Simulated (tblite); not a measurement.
Energy and gradient calculation, with input and output: AlBH4O2

- system: AlBH4O2, SMILES B[O][AlH][OH]
- method: GFN2-xTB, U-SCC (tblite 0.8.0)

The geometry comes from this level: GFN2-xTB.

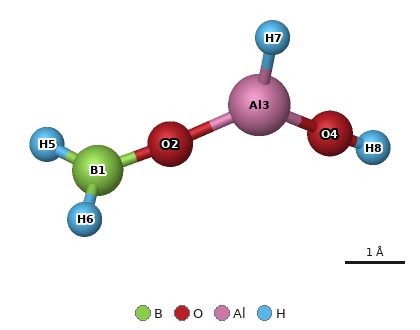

The structure as given in the input (ball-and-stick view, seen at a tilt; atoms are numbered from 1 in the order of the input). Sticks mark near contacts.

Input file (job.py):
```python
import json
import numpy as np
from ase import Atoms
from ase.units import Bohr
from tblite.ase import TBLite
from ase.units import kJ, mol as mol_
from ase.units import Debye

molecule = Atoms(["B", "O", "Al", "O", "H", "H", "H", "H"], positions=Bohr * np.array([
    [-0.766567, 3.554688, -0.398222],
    [-0.067747, 1.155133, -0.172362],
    [1.060306, -1.786623, 0.016365],
    [-0.527498, -4.299410, 0.877173],
    [-1.590129, 4.286220, -2.334927],
    [-0.551970, 4.938950, 1.336036],
    [3.787824, -2.036766, -0.694966],
    [-1.344219, -5.812193, 1.370921],
]))
start = molecule.get_positions()

molecule.calc = TBLite(method="GFN2-xTB", accuracy=0.1, spin_polarization=1.0, verbosity=0)
print(f"Energy: {molecule.get_potential_energy() / (kJ / mol_):.6f} kJ/mol")
print(f"Dipole: {np.linalg.norm(molecule.get_dipole_moment()) / Debye:.4f} D")
print("Charges:", np.round(molecule.get_charges(), 4))
print("Forces (eV/angstrom):")
for a, F in zip(molecule, molecule.get_forces()):
    print(f"{a.symbol:<2} {F[0]:11.6f} {F[1]:11.6f} {F[2]:11.6f}")
json.dump(dict(energy=molecule.get_potential_energy(), forces=molecule.get_forces().tolist(), dipole=molecule.get_dipole_moment().tolist(), charges=molecule.get_charges().tolist(),
               symbols=molecule.get_chemical_symbols(), start=start.tolist(), final=molecule.positions.tolist()), open("results.json", "w"))
```

Command:
```bash
python job.py
```

What the program printed:
```
Energy: -33231.701167 kJ/mol
Dipole: 2.1613 D
Charges: [ 0.3373 -0.3294  0.408  -0.4523 -0.1021 -0.1021 -0.0777  0.3183]
Forces (eV/angstrom):
B     0.003674   -0.008941    0.008253
O     0.002218   -0.000387    0.000103
Al    0.020470   -0.010571   -0.006434
O     0.013036    0.004306    0.004901
H    -0.011585    0.005599   -0.012977
H    -0.003048   -0.005664    0.006245
H    -0.004275    0.003803    0.001211
H    -0.020490    0.011854   -0.001301
```

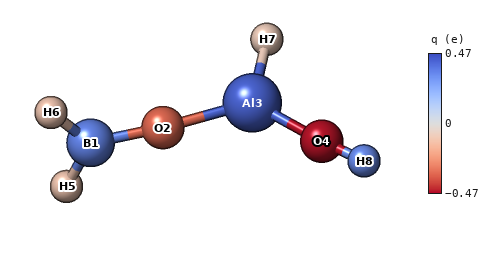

Mulliken charges, as the colour of each atom (ball-and-stick view, seen at a tilt; atoms are numbered from 1 in the order of the input). By element: B +0.34, O −0.45 to −0.33, Al +0.41 and H −0.10 to +0.32 e.

Summary:

```tsv
quantity	value
outcome	converged
total energy	−12.657286 hartree
largest force	0.024 eV/Å
dipole moment	2.16 D
hardware	1 thread of Intel Xeon @ 2.70GHz, 189 GiB of memory available, shared host
peak memory	0.067 GiB
```

Run time: the tblite run behind this (8 atoms in its input) took 0.18 s (wall time) on one thread of Intel Xeon at 2.7 GHz. The machine was shared, so the time is rough.
